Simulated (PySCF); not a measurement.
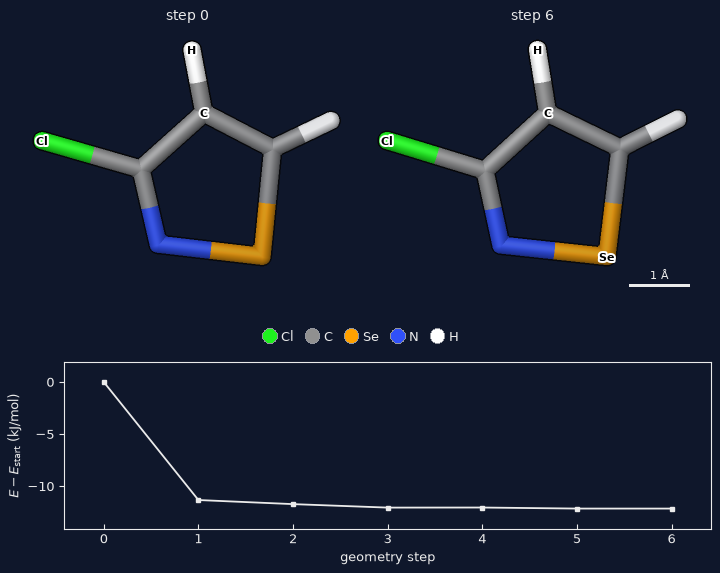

First and last geometry of a relaxation of C3H2ClNSe, with the history of the run. The picture is a stick view, seen face on.

The start comes from GFN2-xTB. Its atoms were then displaced at random by about 0.01 Å.

Theory: PySCF 2.14.0, density-fitted response routines, PBE0-D3(BJ)/def2-SVP geometry optimisation, gas phase. 

Q: Read the history and describe the run.

A: It converged. The largest moves after the best rigid fit, 0.042 Å, are those of N and H atoms. Largest moves by element: N 0.042 Å, H 0.041 Å, C 0.040 Å, Se 0.005 Å, Cl 0.002 Å. Near-neighbour distances that change, for instance: C–C 1.314 → 1.363 Å, N–Se 1.769 → 1.804 Å, C–Se 1.837 → 1.850 Å, C–N 1.308 → 1.296 Å. Bond angles that change, for instance: C–C–H 128.5° → 125.3°, C–C–Se 112.2° → 109.4°, Se–C–H 121.1° → 123.4°. Over 6 geometry steps the energy falls by 12.1 kJ/mol.

```tsv
step	E − E(0), kJ/mol
0	0.00
1	-11.32
2	-11.71
3	-12.04
4	-12.04
5	-12.14
6	-12.14
```

The PBE0-D3(BJ)/def2-SVP geometry optimisation behind this (8 atoms in its input) took 38 s on one thread of Arm Neoverse V1, with a peak memory of 0.49 GiB. The host was shared with other jobs.
